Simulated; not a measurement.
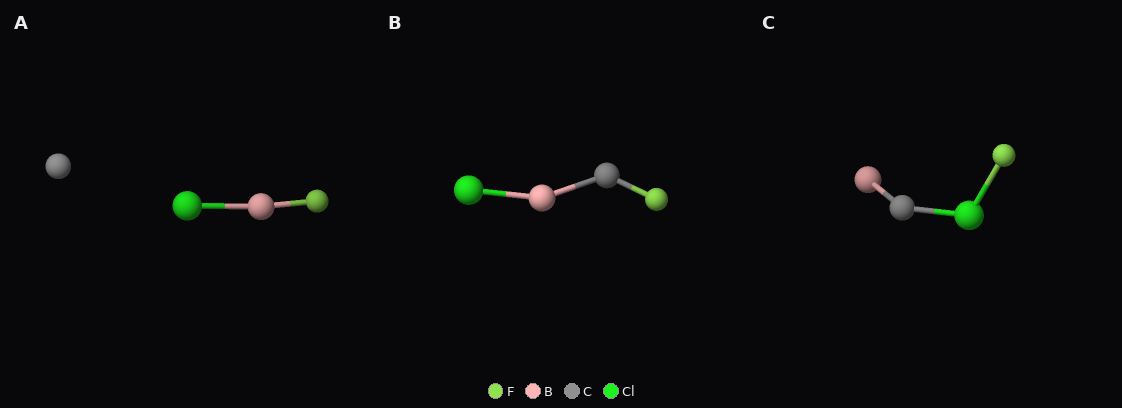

3 stationary structures of one formula. State: charge +1, singlet. Geometries: PBE0-D4/def2-TZVP. Electronic energies: RHF-CCSD(T) (frozen core)/def2-TZVPP, without zero-point energy. No frequency run is at hand to confirm each as a minimum.

**Which is lowest in energy, and by how much?**

B is lowest; A lies 2.979 eV above it, C lies 5.570 eV above it (C1).

Time and hardware: 3 timed runs behind this (CCSD(T)/def2-TZVPP; inputs of 4 atoms) took 4.4 to 27 s of wall time each, on 2 threads of AMD EPYC 9R45. The hosts were shared, so the times are rough. The program was a development build.
